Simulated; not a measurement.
# WGe+ (sextet): trial inputs and their diagnosis

3 inputs are run for WGe+ (sextet) as typed; the log has to tell whether the result can be used and what must change.

Computed with an electronic-structure code, Gaussian basis. Level: the settings change from run to run.

15 further runs of the same task are left out: 3 for a known fault of the program, 4 that didn't finish, 8 set aside as unsound or not needed. Runs told in other sessions of the task aren't counted.

### Step 1. The geometry

The geometry is a PBE0/def2-TZVP stationary point (not a proven minimum) of the parent state, kept for this charge and spin. No spin-orbit coupling is included. Elements past krypton take def2 core potentials. The filled d shell of Ge may be among the frozen orbitals whatever the setting's name suggests.

2 atoms, charge 1, spin multiplicity 6.

Atoms are counted from 1 here; the program's logs count them from 0.

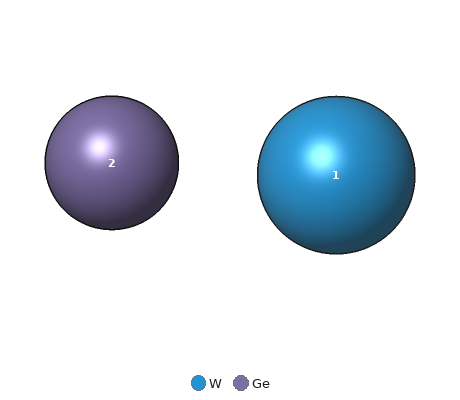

The structure; tungsten blue, germanium purple; atoms are numbered from 1 in the order of the file.

Coordinates:

```xyz
2
GeW
W     0.00000    0.00000    0.00000
Ge    0.00000    0.00000    2.41300
```

### Step 2. Try 1

Input file in.yaml:

```yaml
crystal:
  periodic: [false, false, false]
  atoms:
    - {symbol: W, position_ang: [0.000000, 0.000000, 0.000000]}
    - {symbol: Ge, position_ang: [0.000000, 0.000000, 2.413000]}
basis:
  gaussian: {orbitals: def2-SVP}
total_charge: 1
magnetization: {spin_polarized: false, initial_magnetization: 5}
hamiltonian: {xc: pbe0}
correlation: {method: sc_nevpt2, electrons: outside_noble_gas, active_space: {window: {electrons: 7, orbitals: 7}}}
accuracy: high
```

The run is started by

```
> dft run in.yaml --threads 1 --pin off --events-out ev --progress --plain --max-ram 2393MiB
```

The program printed:

```text
Error: invalid value for `correlation.active_space`: it starts from restricted Hartree–Fock orbitals; set hamiltonian.xc: hf without magnetization.spin_polarized
```

Wall time 0.03 s (1 thread of Intel Xeon Platinum 8259CL at 2.50GHz, shared host).

**Diagnosis.** The run was refused. An active space is asked on a functional's orbitals. To mend it, start from Hartree-Fock.

### Step 3. Try 2

Input file in.yaml:

```yaml
crystal:
  periodic: [false, false, false]
  atoms:
    - {symbol: W, position_ang: [0.000000, 0.000000, 0.000000]}
    - {symbol: Ge, position_ang: [0.000000, 0.000000, 2.413000]}
basis:
  gaussian: {orbitals: def2-SVP}
total_charge: 1
magnetization: {spin_polarized: false, initial_magnetization: 5}
correlation: {method: sc_nevpt2, electrons: outside_noble_gas, active_space: {window: {electrons: 7, orbitals: 7}, states: [{multiplicity: 6, weights: [0]}]}}
```

Launched as before.

The program printed:

```text
Error: set 0 asks for 1 states and needs as many positive weights; it has [0.0]
```

It took 0.03 s on 1 thread of Intel Xeon Platinum 8259CL at 2.50GHz, shared host.

Diagnosis: The run was refused. The list of states asked for (weights, spin or count) can't be met. To mend it, mend what the message names.

### Step 4. Try 3

Input file in.yaml:

```yaml
crystal:
  periodic: [false, false, false]
  atoms:
    - {symbol: W, position_ang: [0.000000, 0.000000, 0.000000]}
    - {symbol: Ge, position_ang: [0.000000, 0.000000, 2.413000]}
basis:
  gaussian: {orbitals: def2-SVP}
total_charge: 1
magnetization: {spin_polarized: false, initial_magnetization: 5}
correlation: {method: ccsd, electrons: outside_noble_gas}
scf: {lower_state_search: off}
charge: 1
```

Same command.

The program printed:

```text
Error: YAML parse error: error: line 12 column 1: unknown field `charge`, expected one of crystal, accuracy, basis, kpoints, hamiltonian, magnetization, projection, total_charge, correlation, batch, efield, external_charges, scf, relax, neb, saddle, md, ramp, phonons, dielectric, real_time, elastic, magnetic_configurations, gw, evaluate, workflow, output, checkpoint, execution
  --> <input>:12:1
   |
10 | correlation: {method: ccsd, electrons: outside_noble_gas}
11 | scf: {lower_state_search: off}
12 | charge: 1
   | ^ unknown field `charge`, expected one of crystal, accuracy, basis, kpoints, hamiltonian, magnetization, projection, total_charge, correlation, batch, efield, external_charges, scf, relax, neb, saddle, md, ramp, phonons, dielectric, real_time, elastic, magnetic_configurations, gw, evaluate, workflow, output, checkpoint, execution
```

Run time: 0.03 s. Hardware: 1 thread of Intel Xeon Platinum 8259CL at 2.50GHz, shared host.

What is wrong: The run was refused. The input holds a key that the program doesn't read here. Fix: remove it or spell it as the reference does.

### Step 5. How the runs ended

```csv
try,level,ended,cause,time
1,"NEVPT2(7,7)/def2-SVP",refused,an active space is asked on a functional's orbitals,0.03 s
2,"NEVPT2(7,7)/def2-SVP",refused,"the list of states asked for (weights, spin or count) can't be met",0.03 s
3,CCSD on ROHF/def2-SVP,refused,the input holds a key that the program doesn't read here,0.03 s
```

3 refused.
